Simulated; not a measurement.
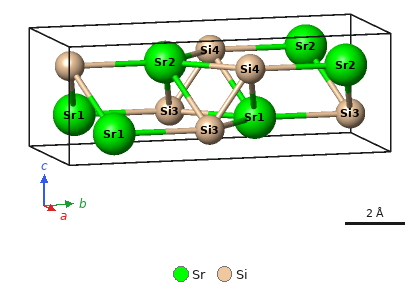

The structure as given in the input (ball-and-stick view of the cell 2 times as large as that of the calculation, set on its symmetry axes, seen slightly off an axis; atoms are numbered from 1 in the order of the input). An atom can appear more than once, as a periodic image. Near neighbours in the periodic cell (some may lie outside the picture): Sr has 7 Si at 3.25 to 3.38 Å; Si has 2 Si at 2.49 Å and 7 Sr at 3.25 to 3.38 Å.

# Single-point calculation of SrSi

The run: single-point calculation of SrSi (4 atoms in the cell). Method and program: DFT, PBE, plane waves, PAW, no spin polarisation.

The structure was built on a prototype by a generator; it need not be a known phase. Figures and captions count atoms from 1; the log counts them from 0 in places.

Input
```yaml
crystal:
  lattice:
    - [2.389528548644, -5.694319900906, 0.0]
    - [2.389528548644, 5.694319900906, 0.0]
    - [0.0, 0.0, 4.0620457309]
  atoms:
    - { symbol: Sr, position: [0.8604816913936, 0.1395183086064, 0.25] }
    - { symbol: Sr, position: [0.1395183086064, 0.8604816913936, 0.75] }
    - { symbol: Si, position: [0.563311029947, 0.436688970053, 0.25] }
    - { symbol: Si, position: [0.436688970053, 0.563311029947, 0.75] }
  symmetry: { detect: false }
basis:
  ecutwfc: 420
  ecutrho_ratio: 9
kpoints:
  mp_grid: { grid: [6, 6, 6] }
hamiltonian:
  xc: pbe
scf:
  occupations: { method: gaussian, width: 0.05 }
output:
  forces: true
  stress: true
```

Hardware: 4 threads of Arm Neoverse V2, 24 GiB of memory available, shared host.

Launch command:
```bash
dft run input.yaml --threads 4 --pin off --max-ram 8192MiB --backend cpu --events-out ev --progress --plain --runs-dir out
```

Output
```
Engine: dft, aarch64-unknown-linux-gnu
Pseudopotentials: kind: paw
Pseudopotential: Sr, paw, valence charge 10, recommended cutoff 420 eV (normal), Sr.paw
Pseudopotential: Si, paw, valence charge 4, recommended cutoff 420 eV (normal), Si.paw
Functional definition: PBE
  parameter kappa = 0.804
  parameter beta = 0.06672455060314922
  exchange = pbe_x(kappa = kappa, mu = beta*pi^2/3)
  correlation = pbe_c(beta = beta)
Crystal: 4 atoms, lattice volume = 110.542 Å³
Basis set: ecut = 420 eV, 2161 PW (Γ), exchange–correlation on 128×128×90 points (8 copies of the dense FFT grid, shifted against one another)
Bands: 18, of which v1, the nominal top of the filled ones, is band 14 counted from 1 (13 counted from 0)
Symmetry: 1 space group operations
k-points: 112 of 216 (time reversal used)
Non-local potential: Sr, projectors of the file, l = 0: 3, l = 1: 2, l = 2: 2
Non-local potential: Si, projectors of the file, l = 0: 2, l = 1: 2, l = 2: 2
PAW form: soft (Blöchl's): semilocal exchange-correlation on the pseudo side does not see the compensation charge
PAW one-centre angular grid: Sr, 110 points (default); XC on 64 Gauss nodes
PAW one-centre angular grid: Si, 110 points (default); XC on 64 Gauss nodes
Initial density: superposition of atomic densities (neutral atoms: chi_scale 0, normalization atom), corrected by the library's trained network
Initial wavefunctions: pseudopotential atomic-orbital guess
Functional: x = pbe(κ = 0.804, μ = 0.2195149727645171), c = pbe(β = 0.06672455060314922)
SCF iter   1: F=—  HF=-8361.959131 eV  |F-HF|=—  |Δ(HF+E_count)|=         —  Δρ=1.92e-3  dr2=8.43e-3  ethr=1.77e-3  ⟨swp⟩=8.5  Hψ=13695  notcnv=0
preconditioner: auto → Resta (q_TF=auto, 2.170 Å⁻¹)  ε∞=6.2  [insulator: Δε(μ)=0.077 eV  Ē_g=5.390 eV  σ=0.050 eV  W_gap=0.61  n_scr=24 (ndim 8)  ℏωp=12.2 eV  f_vac=0.000  D(μ)=1.23/eV (n_scr^D=2)  ε∞_Penn≈6.2]
SCF iter   2: F=—  HF=-8361.959130 eV  |F-HF|=—  |Δ(HF+E_count)|=   1.14e-6  Δρ=1.07e-3  dr2=2.18e-3  ethr=3.01e-5  ⟨swp⟩=2.3  Hψ=4284  notcnv=0
SCF iter   3: F=—  HF=-8361.958958 eV  |F-HF|=—  |Δ(HF+E_count)|=   1.72e-4  Δρ=2.55e-4  dr2=9.63e-5  ethr=7.80e-6  ⟨swp⟩=2.2  Hψ=2824  notcnv=0
SCF iter   4: F=—  HF=-8361.958942 eV  |F-HF|=—  |Δ(HF+E_count)|=   1.57e-5  Δρ=7.95e-5  dr2=7.71e-6  ethr=3.44e-7  ⟨swp⟩=2.2  Hψ=3318  notcnv=0
SCF iter   5: F=—  HF=-8361.958945 eV  |F-HF|=—  |Δ(HF+E_count)|=   3.06e-6  Δρ=1.91e-5  dr2=5.56e-7  ethr=2.75e-8  ⟨swp⟩=2.2  Hψ=2489  notcnv=0
SCF iter   6: F=-8361.958946 eV  HF=-8361.958946 eV  |F-HF|=7.67e-9  |Δ(HF+E_count)|=   3.10e-7  Δρ=3.89e-6  dr2=1.78e-8  ethr=3.57e-10  ⟨swp⟩=5.0  Hψ=7841  notcnv=0
SCF 1 converged in 6 iterations: F = -8361.958946 eV  dr2 = 1.78e-8
  greatest PAW one-centre occupation: 0.987 electrons in one spin orbital (limit 2), on the Sr atom at site 0 (counted from 0), in its partial waves of l = 0
```

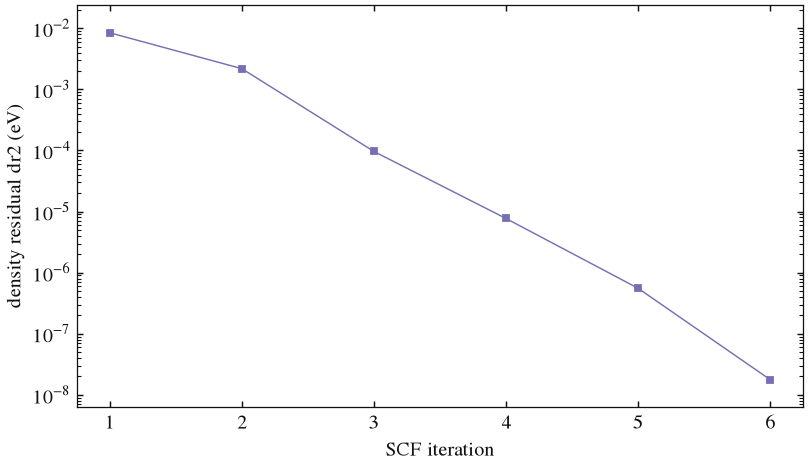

Convergence of the self-consistent field: density residual dr2 against the SCF iteration. The residual falls at every step.

```
SCF converged after 6 iterations
Free energy (F): -8361.958946 eV
Harris-Foulkes:  -8361.958946 eV  (|F-HF|=7.67e-9)
Internal energy: -8361.957383 eV  (E = F + TS)
E sigma→0 (E₀):  -8361.958164 eV
Entropy (-TS):   -0.001562 eV (-0.391 meV/atom)
Fermi energy:    7.836562 eV
--- Per-component energies (eV) ---
  E_band       = -179.169371
  E_kinetic    = 570.261795
  E_local      = -1369.489064  (includes V_loc(G=0)·N_el)
  E_nonlocal   = 454.846750
  E_hartree    = 334.208027
  E_xc         = -456.954459
  E_vxc        = -417.572033  (∫ρ·V_xc dr)
  E_paw        = -6414.323654  (= ΣΔE_a)
  E_vpaw       = -85.632665  (= ΣTr[D̂ρ^β])
  E_aug_tail   = 0.000000  (compensation charges beyond the density's cutoff)
  E_ewald      = -1480.506780
  E_smearing   = -0.001562  (= −TS)
  E_closure    = -0.000000  (closes the sum)
  Σ components = -8361.958946   (vs F -8361.958946, Δ=0.00e0)
--- Forces (eV/Å), atoms counted from 1 ---
  atom   1  Sr     0.00000021    -0.00324875    -0.00000068
  atom   2  Sr     0.00000146     0.00324472     0.00000008
  atom   3  Si    -0.00000030    -0.00362571    -0.00000025
  atom   4  Si    -0.00000038     0.00362877     0.00000046
  max |Σ_I F_I| component: 9.88e-7 eV/Å
--- Stress (GPa, compression-positive) ---
        0.260279      -0.000000      -0.000000
       -0.000000       0.140540      -0.000000
       -0.000000      -0.000000       0.217327
  P = ⅓ Tr σ = 0.2060 GPa (2.060 kbar)
```

Key numbers

```tsv
quantity	value
outcome	converged
space group (tolerance 0.01 Å)	Cmcm (63)
electrons treated	28
free energy	−8361.9589 eV
Fermi energy	7.837 eV
pressure	0.21 GPa
largest force (length of the vector)	0.004 eV/Å
wall time	4.5 s (CPU time 17 s)
peak memory	0.55 GiB
```

Notes

Settings chosen away from the usual ones: basis.ecutrho_ratio = 9, crystal.symmetry = {"detect": false}.
